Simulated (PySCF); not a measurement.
```yaml
atoms:
  - { symbol: N, position_ang: [-2.1603, 1.3245, -1.9013] }
  - { symbol: C, position_ang: [-2.1910, 0.5162, -1.0956] }
  - { symbol: C, position_ang: [-2.2099, -0.4938, -0.0664] }
  - { symbol: C, position_ang: [-1.1198, -0.1963, 0.9579] }
  - { symbol: O, position_ang: [-1.3004, -0.0123, 2.1162] }
  - { symbol: O, position_ang: [0.0886, -0.1789, 0.3202] }
  - { symbol: C, position_ang: [1.2756, 0.2003, 0.9175] }
  - { symbol: O, position_ang: [1.3941, 0.5187, 2.0528] }
  - { symbol: Ge, position_ang: [2.6231, 0.1036, -0.5300] }
  - { symbol: H, position_ang: [-3.1809, -0.5033, 0.4336] }
  - { symbol: H, position_ang: [-2.0139, -1.4665, -0.5260] }
  - { symbol: H, position_ang: [2.6898, -1.3104, -1.0035] }
  - { symbol: H, position_ang: [3.9545, 0.5501, -0.0358] }
  - { symbol: H, position_ang: [2.1499, 0.9478, -1.6618] }
```

Geometry: GFN2-xTB.

These are results of CAM-B3LYP/def2-SVPD, SCF density, gas phase in PySCF, not measurements.

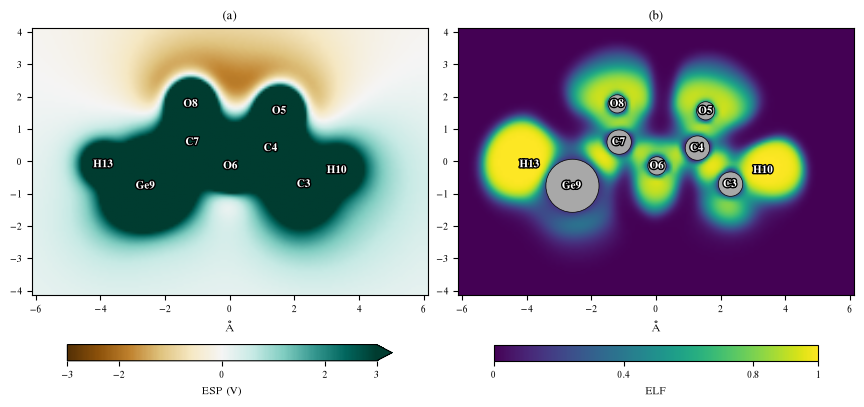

C₄H₅GeNO₃ (SMILES N#CCC(=O)O[C](=O)[GeH3]). (a) molecular electrostatic potential; (b) ELF on the plane of atoms C4, O6 and C7. Grey discs cover the atomic cores in the ELF map.

Question: Interpret the plot.

Answer: The section cuts through C, O, Ge and H sites.
C–O (1.19 Å): the ELF peaks at about 0.85 between the atoms; a multiple bond.
C–Ge (1.98 Å): the ELF peaks at about 0.95 in the valence shell of C, 0.7 Å from its nucleus, and is about 0.75 at the midpoint.
C–H (1.09 Å): the ELF climbs to about 1 towards the hydrogen, as it does in any bond to H; an ordinary covalent bond to hydrogen.
C–O (1.37 Å): the ELF peaks at about 0.90 between the atoms; a shared but strongly polarised pair.
C–C (1.53 Å): the ELF peaks at about 0.95 between the atoms; a shared electron pair.
The ELF also peaks beside O6, O5 and O8, away from the bonds: lone-pair regions.
Outside the dense part of the molecule the potential is most negative (−1.9 V) near O8.

Run time: the TDDFT CAM-B3LYP/def2-SVPD run behind this (14 atoms in its input) took 2.9 min of wall time on one thread of Arm Neoverse N1, with a peak memory of 1.2 GiB. The host was shared, so the time is rough.
